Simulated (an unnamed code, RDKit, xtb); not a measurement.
# C5H5NO2S: ranking a sample of isomers, part 2 of 2

Which of a sample of isomers of C5H5NO2S is the most stable in the gas at 298.15 K, and what are its properties? The sample is small against all isomers, and the most stable one of this formula need not be in it.

xtb, the unnamed code and PySCF; isolated molecules. Earlier steps stand in the parts before.

### Step 10. c964a at MP2/def2-TZVPP

The input, input.yaml:

```yaml
crystal:
  periodic: [false, false, false]
  atoms:
    - symbol: C
      position_ang: [-1.114855, 0.193151, 1.428182]
    - symbol: C
      position_ang: [0.158120, 0.323469, 1.953453]
    - symbol: C
      position_ang: [1.348529, 0.261098, 1.157442]
    - symbol: C
      position_ang: [-0.107849, -0.073777, -0.748588]
    - symbol: C
      position_ang: [-1.247770, -0.031415, -0.007331]
    - symbol: N
      position_ang: [-2.239017, 0.239093, 2.183643]
    - symbol: O
      position_ang: [2.497068, 0.356591, 1.492747]
    - symbol: O
      position_ang: [1.111283, 0.060113, -0.249944]
    - symbol: S
      position_ang: [-2.837337, -0.134007, -0.812923]
    - symbol: H
      position_ang: [-2.185051, 0.513483, 3.155199]
    - symbol: H
      position_ang: [-3.133578, 0.303317, 1.710096]
    - symbol: H
      position_ang: [0.312468, 0.487217, 3.021075]
    - symbol: H
      position_ang: [-0.119094, -0.221416, -1.832318]
    - symbol: H
      position_ang: [-3.112350, -1.432998, -0.524860]
basis:
  gaussian:
    orbitals: def2-TZVPP
correlation:
  method: mp2
  frozen_orbitals: {C: 1, S: 5, H: 0, "N": 1, O: 1}
```

Launch:

```bash
$ dft run input.yaml --threads 4 --pin off --max-ram 7830MiB --events-out events.jsonl --progress --plain --runs-dir runs
```

The log of the run:

```text
Warning: RAYON_NUM_THREADS=4 ignored (pool sized by the plan → 4); use --threads N
Functional definition: HF
  name "HF"
  exchange = exact_x
  correlation = 0
2224 factors; integrals over basis functions are off by at most 1.1e-3 eV
mean field evaluation 1: about -21602.2309 eV, gradient 5.1e1 eV
mean field evaluation 2: about -21602.7964 eV, gradient 5.1e1 eV
mean field evaluation 4: about -21608.8039 eV, gradient 7.3e0 eV
mean field evaluation 8: about -21608.9751 eV, gradient 6.9e-1 eV
mean field evaluation 16: about -21608.9793 eV, gradient 2.1e-6 eV
mean field -21608.97929082 eV, -794.1153418455 hartree, gradient 2.1e-6 eV, S^2 0.000000; 0 other end points of the search recorded, 0 dependent functions left out
13 core orbitals not correlated: weight in the atoms' cores, before any rotation towards them, 1.000 or more for the frozen orbitals, at most 0.000 for the correlated occupied ones
reference -21608.97929082 eV, -794.1153418455 hartree; 24, 24 occupied and 323, 323 virtual orbitals, 2224 factors
second order -43.98153431 eV of doubles, -0.00000000 eV of singles
Total energy: -21652.96082514 eV, -795.7316334198 hartree
```

Wall time 13 s (4 threads of Arm Neoverse V1, shared host); peak memory 1.4 GiB.

### Step 11. c639a at CCSD(T)/def2-SVP

The input, input.yaml:

```yaml
crystal:
  periodic: [false, false, false]
  atoms:
    - {symbol: C, position_ang: [-3.512004, 0.427404, 1.999153]}
    - {symbol: C, position_ang: [-2.251931, -0.274648, 1.578516]}
    - {symbol: C, position_ang: [-0.154730, 0.248551, 0.542651]}
    - {symbol: C, position_ang: [1.797523, 0.577926, -0.390811]}
    - {symbol: C, position_ang: [1.920373, -0.766852, -0.178060]}
    - {symbol: "N", position_ang: [0.617710, 1.144211, 0.021147]}
    - {symbol: O, position_ang: [-2.004099, -1.444097, 1.700261]}
    - {symbol: O, position_ang: [-1.379559, 0.614716, 1.014555]}
    - {symbol: S, position_ang: [0.486301, -1.388490, 0.582780]}
    - {symbol: H, position_ang: [-3.273214, 1.222884, 2.721981]}
    - {symbol: H, position_ang: [-4.201442, -0.297650, 2.447041]}
    - {symbol: H, position_ang: [-3.979944, 0.910370, 1.127382]}
    - {symbol: H, position_ang: [2.557917, 1.208961, -0.854422]}
    - {symbol: H, position_ang: [2.757157, -1.420157, -0.420319]}
basis:
  gaussian: {orbitals: def2-SVP}
correlation: {method: ccsd_t, frozen_orbitals: {C: 1, S: 5, H: 0, "N": 1, O: 1}}
```

Launch:

```bash
$ dft run input.yaml --threads 4 --pin off --max-ram 7830MiB --events-out events.jsonl --progress --plain --runs-dir runs
```

The log of the run, shortened:

```text
Warning: RAYON_NUM_THREADS=4 ignored (pool sized by the plan → 4); use --threads N
[... 2 set-up lines as earlier in the session ...]
[...]
1557 factors; integrals over basis functions are off by at most 1.4e-3 eV
[...]
mean field -21592.61052434 eV, -793.5138007725 hartree, gradient 1.7e-6 eV, S^2 0.000000; 0 other end points of the search recorded, 0 dependent functions left out; unrestricted orbitals would lower it
13 core orbitals not correlated: weight in the atoms' cores, before any rotation towards them, 1.000 or more for the frozen orbitals, at most 0.000 for the correlated occupied ones
reference -21592.61052434 eV, -793.5138007725 hartree; 24, 24 occupied and 118, 118 virtual orbitals, 1557 factors
second order -35.57140283 eV of doubles, -0.00000000 eV of singles
cycle   1  -35.40523854 eV  change    1.7e-1 eV  update   1.6e-1
[...]
cycle  10  -36.71025414 eV  change   -4.8e-5 eV  update   3.1e-5
perturbative correction -1.48145281 eV, -0.0544423865 hartree
Total energy: -21630.80223129 eV, -794.9173201155 hartree
```

Run time: 53 s. Hardware: 4 threads of Arm Neoverse V1, shared host; peak memory 1.6 GiB.

For c639a, c735a, c876a the log finds that unrestricted Hartree-Fock orbitals lie lower, a sign to watch the closed-shell reference there.

### Step 12. Free energies and the winner

Energies in kcal/mol from c639a; G adds the thermal terms to the CCSD(T)/def2-SVP + MP2/def2-TZVPP - MP2/def2-SVP energy. The columns left of the relaxed level are at the tight-binding geometries.

```tsv
label	SMILES	spin	GFN2-xTB	HF/STO-3G	r2SCAN-D4/def2-SVP	B3LYP/def2-SVP	HF/def2-SVP	MP2/def2-SVP	CCSD(T)/def2-SVP + MP2/def2-TZVPP - MP2/def2-SVP	G	share at equilibrium	T1
c639a	CC(=O)Oc1nccs1	singlet	0.0	0.0	0.0	0.0	0.0	0.0	0.0	0.0	83.8 %	0.016
c735a	COC(=O)c1nccs1	singlet	8.9	3.8	1.0	1.8	1.5	-0.5	1.0	1.0	16.0 %	0.015
c964a	Nc1cc(=O)occ1S	singlet	11.3	24.1	2.3	-0.9	-2.6	4.3	4.2	3.5	0.2 %	0.017
c876a	Nc1cc(=O)c(O)cs1	singlet	22.2	28.7	1.3	4.5	9.1	9.4	6.1	6.9	< 0.1 %	0.016
```

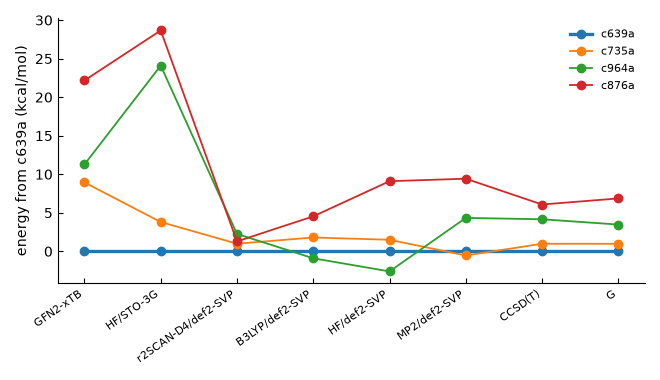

The finalists at each level, measured from c639a.

Lowest found: c639a, `CC(=O)Oc1nccs1`, a singlet. Bond lengths: C1–C2 1.503 Å, C4–C5 1.367 Å, C3–N6 1.293 Å, C4–N6 1.372 Å, C2–O7 1.202 Å, C2–O8 1.367 Å, C3–O8 1.363 Å, C3–S9 1.759 Å, C5–S9 1.738 Å, C1–H10 1.101 Å, C1–H11 1.096 Å, C1–H12 1.101 Å, C4–H13 1.091 Å, C5–H14 1.089 Å. Some angles: C1–C2–O7 126.8°, C1–C2–O8 110.3°, O7–C2–O8 122.9°, C4–C5–S9 110.2°, C5–C4–N6 115.9°, C3–N6–C4 110.4°, N6–C3–O8 119.4°, N6–C3–S9 115.9°, O8–C3–S9 124.7°, C2–O8–C3 122.8°.

```xyz
14

C    -3.5120    0.4274    1.9992
C    -2.2519   -0.2746    1.5785
C    -0.1547    0.2486    0.5427
C     1.7975    0.5779   -0.3908
C     1.9204   -0.7669   -0.1781
N     0.6177    1.1442    0.0211
O    -2.0041   -1.4441    1.7003
O    -1.3796    0.6147    1.0146
S     0.4863   -1.3885    0.5828
H    -3.2732    1.2229    2.7220
H    -4.2014   -0.2977    2.4470
H    -3.9799    0.9104    1.1274
H     2.5579    1.2090   -0.8544
H     2.7572   -1.4202   -0.4203
```

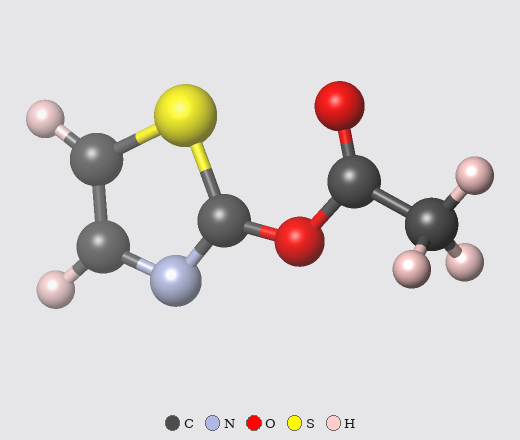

The lowest structure found, seen from a chosen angle (carbon dark grey, nitrogen light blue, oxygen red, sulfur yellow, hydrogen pink).

### Step 13. What came out

This closing draws on all 2 parts.

| quantity | value |
| --- | --- |
| lowest structure found | CC(=O)Oc1nccs1, singlet |
| next finalist | COC(=O)c1nccs1, singlet, 1.0 kcal/mol higher in G |
| share at equilibrium, among the finalists | 83.8 % |
| funnel | 31 starts, 31 minima at GFN2-xTB, 12 screening runs, 5 relaxed, 4 ranked |

**Reading.** The lowest structure found is `CC(=O)Oc1nccs1`. Its margin of 1.0 kcal/mol is inside the likely error of CCSD(T)/def2-SVP + MP2/def2-TZVPP - MP2/def2-SVP with harmonic terms (about 1.5 kcal/mol), so the order of the first two is not settled. GFN2-xTB, HF/STO-3G and r2SCAN-D4/def2-SVP already put its bonding pattern lowest among the structures in one piece; B3LYP/def2-SVP and HF/def2-SVP favour the singlet Nc1cc(=O)occ1S; MP2/def2-SVP favours the singlet COC(=O)c1nccs1. Lowest found is not proven lowest: the search is finite, and each finalist counts with one conformer. Only 14 drawn patterns were tried, so whole families of isomers are missing, and the result ranks this sample alone. The lowest isomer need not be the one that is made and kept in a bottle, which depends on barriers.
